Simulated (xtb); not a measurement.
## Frequency calculation, with input and output: C$_{3}$H$_{4}$BrF (part 1 of 2)

The run: frequency calculation of C$_{3}$H$_{4}$BrF, SMILES FCC=CBr. Method and program: GFN2-xTB (xtb 6.7.1 later snapshot).

The geometry was optimised with GFN2-xTB.

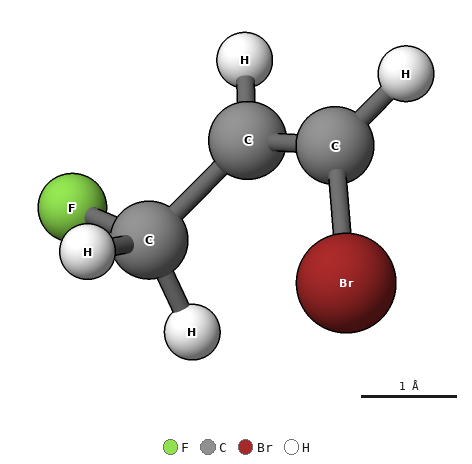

The structure (ball-and-stick view, seen at a tilt). Bond lengths as drawn: Br–C 1.89 Å, C–C 1.32 to 1.49 Å, C–F 1.37 Å and C–H 1.08 to 1.10 Å.

### Input file (start.xyz)
```
9
C3H4BrF
F     -1.41767300     0.66075600    -1.65008800
C     -0.52680500     0.76118500    -0.61673100
C     -0.14361200    -0.59424900    -0.11937500
C      0.70226900    -0.81318700     0.87073000
Br     1.55428600     0.59530100     1.80567800
H      0.34535000     1.31095900    -0.99395500
H     -1.00995200     1.35483200     0.17016900
H     -0.60796700    -1.42776000    -0.62596300
H      0.97790400    -1.79033800     1.22843500
```

### File .CHRG
```
0
```

### File .UHF
```
0
```

### File xtb.inp
```
$hess
   sccacc=3
$end
```

Hardware: 1 thread of Arm Neoverse V2, 24 GiB of memory available, shared host.

Run as:
```bash
xtb start.xyz -I xtb.inp --gfn2 --hess | tee xtb.out
```

### What the program printed
```
* xtb version 6.7.1
   ID    Z sym.   atoms
    1    9 F      1
    2    6 C      2-4
    3   35 Br     5
    4    1 H      6-9

           -------------------------------------------------
          |                Calculation Setup                |
           -------------------------------------------------

          program call               : xtb start.xyz -I xtb.inp --gfn2 --hess
          coordinate file            : start.xyz
          omp threads                :                     1

           -------------------------------------------------
          |                 G F N 2 - x T B                 |
           -------------------------------------------------

      * Hamiltonian:
        H0-scaling (s, p, d)           1.850000    2.230000    2.230000
        zeta-weighting                 0.500000
      * Dispersion:
        s8                             2.700000
        a1                             0.520000
        a2                             5.000000
        s9                             5.000000
      * Repulsion:
        kExp                           1.500000    1.000000
        rExp                           1.000000
      * Coulomb:
        alpha                          2.000000
        third order                    shell-resolved
        anisotropic                    true
        a3                             3.000000
        a5                             4.000000
        cn-shift                       1.200000
        cn-exp                         4.000000
        max-rad                        5.000000

          ...................................................
          :                      SETUP                      :
          :.................................................:
          :  # basis functions                  30          :
          :  # atomic orbitals                  29          :
          :  # shells                           15          :
          :  # electrons                        30          :
          :  max. iterations                   250          :
          :  Hamiltonian                  GFN2-xTB          :
          :  restarted?                      false          :
          :  GBSA solvation                  false          :
          :  PC potential                    false          :
          :  electronic temp.          300.0000000     K    :
          :  accuracy                    1.0000000          :
          :  -> integral cutoff          0.2500000E+02      :
          :  -> integral neglect         0.1000000E-07      :
          :  -> SCF convergence          0.1000000E-05 Eh   :
          :  -> wf. convergence          0.1000000E-03 e    :
          :  Broyden damping             0.4000000          :
          :  net charge                          0          :
          :  unpaired electrons                  0          :
          ...................................................

 iter      E             dE          RMSdq      gap      omega  full diag
   1    -17.3670640 -0.173671E+02  0.497E+00    4.87       0.0  T
   2    -17.3924119 -0.253480E-01  0.297E+00    4.30       1.0  T
   3    -17.3886541  0.375786E-02  0.131E+00    4.39       1.0  T
   4    -17.3936693 -0.501520E-02  0.746E-01    4.32       1.0  T
   5    -17.3956441 -0.197481E-02  0.417E-01    4.29       1.0  T
   6    -17.3958284 -0.184341E-03  0.215E-01    4.30       1.0  T
   7    -17.3958906 -0.621720E-04  0.112E-01    4.30       1.0  T
   8    -17.3959132 -0.226272E-04  0.262E-02    4.31       1.3  T
   9    -17.3959140 -0.733989E-06  0.116E-02    4.31       2.9  T
  10    -17.3959141 -0.912265E-07  0.326E-03    4.31      10.2  T
  11    -17.3959141 -0.132623E-07  0.115E-03    4.31      29.1  T
  12    -17.3959141 -0.318348E-09  0.500E-04    4.31      66.6  T
  13    -17.3959141 -0.110926E-08  0.188E-04    4.31     177.7  T

   *** convergence criteria satisfied after 13 iterations ***

         #    Occupation            Energy/Eh            Energy/eV
      -------------------------------------------------------------
         1        2.0000           -0.8510567             -23.1584
       ...           ...                  ...                  ...
         9        2.0000           -0.5298003             -14.4166
        10        2.0000           -0.4935436             -13.4300
        11        2.0000           -0.4895280             -13.3207
        12        2.0000           -0.4682245             -12.7410
        13        2.0000           -0.4612847             -12.5522
        14        2.0000           -0.4252253             -11.5710
        15        2.0000           -0.4160432             -11.3211 (HOMO)
        16                         -0.2576281              -7.0104 (LUMO)
        17                         -0.2156427              -5.8679
        18                          0.0069983               0.1904
        19                          0.0240307               0.6539
        20                          0.0294192               0.8005
       ...                                ...                  ...
        29                          0.5930400              16.1374
      -------------------------------------------------------------
                  HL-Gap            0.1584150 Eh            4.3107 eV
             Fermi-level           -0.3368356 Eh           -9.1658 eV

 SCC (total)                   0 d,  0 h,  0 min,  0.004 sec
 SCC setup                      ...        0 min,  0.000 sec (  1.279%)
 Dispersion                     ...        0 min,  0.000 sec (  0.879%)
 classical contributions        ...        0 min,  0.000 sec (  0.136%)
 integral evaluation            ...        0 min,  0.000 sec ( 13.414%)
 iterations                     ...        0 min,  0.002 sec ( 58.638%)
 molecular gradient             ...        0 min,  0.001 sec ( 24.307%)
 printout                       ...        0 min,  0.000 sec (  1.112%)

         :::::::::::::::::::::::::::::::::::::::::::::::::::::
         ::                     SUMMARY                     ::
         :::::::::::::::::::::::::::::::::::::::::::::::::::::
         :: total energy             -17.242715805316 Eh    ::
         :: gradient norm              0.000112596234 Eh/a0 ::
         :: HOMO-LUMO gap              4.310692386395 eV    ::
         ::.................................................::
         :: SCC energy               -17.395911985160 Eh    ::
         :: -> isotropic ES            0.017748373916 Eh    ::
         :: -> anisotropic ES          0.000308485330 Eh    ::
         :: -> anisotropic XC         -0.000754465711 Eh    ::
         :: -> dispersion             -0.005058298607 Eh    ::
         :: repulsion energy           0.153196179844 Eh    ::
         :: add. restraining           0.000000000000 Eh    ::
         :: total charge              -0.000000000000 e     ::
         :::::::::::::::::::::::::::::::::::::::::::::::::::::

           -------------------------------------------------
          |                Numerical Hessian                |
           -------------------------------------------------
step length          :   0.00500
SCC accuracy         :   3.00000
Hessian scale factor :   1.00000
frozen atoms in %    :   0.00000    0
RMS gradient         :   0.00011
estimated CPU  time      0.00 min

writing file <hessian>, containing the non-mass-weighted Hessian matrix in atomic units (Eₕ/Bohr²).

 projected vibrational frequencies (cm⁻¹)
eigval :       -0.00    -0.00    -0.00     0.00     0.00     0.00
eigval :       46.11   120.94   330.18   360.94   544.45   654.35
eigval :      691.69   854.03   967.32  1025.39  1075.53  1169.06
eigval :     1196.40  1250.26  1320.10  1416.54  1676.52  2903.21
eigval :     2920.58  3085.36  3107.44
           -------------------------------------------------
          |                Property Printout                |
           -------------------------------------------------

    * Orbital Energies and Occupations

         #    Occupation            Energy/Eh            Energy/eV
      -------------------------------------------------------------
         1        2.0000           -0.8510565             -23.1584
       ...           ...                  ...                  ...
         3        2.0000           -0.6732522             -18.3201
         4        2.0000           -0.6366569             -17.3243
         5        2.0000           -0.5924549             -16.1215
         6        2.0000           -0.5666670             -15.4198
         7        2.0000           -0.5619714             -15.2920
         8        2.0000           -0.5447520             -14.8235
         9        2.0000           -0.5297995             -14.4166
        10        2.0000           -0.4935426             -13.4300
        11        2.0000           -0.4895269             -13.3207
        12        2.0000           -0.4682234             -12.7410
        13        2.0000           -0.4612838             -12.5522
        14        2.0000           -0.4252249             -11.5710
        15        2.0000           -0.4160427             -11.3211 (HOMO)
        16                         -0.2576273              -7.0104 (LUMO)
        17                         -0.2156421              -5.8679
        18                          0.0069991               0.1905
        19                          0.0240310               0.6539
        20                          0.0294196               0.8005
        21                          0.0496712               1.3516
        22                          0.0644741               1.7544
        23                          0.0713305               1.9410
        24                          0.1287248               3.5028
        25                          0.1809201               4.9231
        26                          0.1840521               5.0083
       ...                                ...                  ...
        29                          0.5930409              16.1375
      -------------------------------------------------------------
                  HL-Gap            0.1584154 Eh            4.3107 eV
             Fermi-level           -0.3368350 Eh           -9.1657 eV
```

Timing: the xtb run behind this (9 atoms in its input) took 0.14 s (wall time) on one thread of Arm Neoverse V2. The machine was shared, so the time is rough.
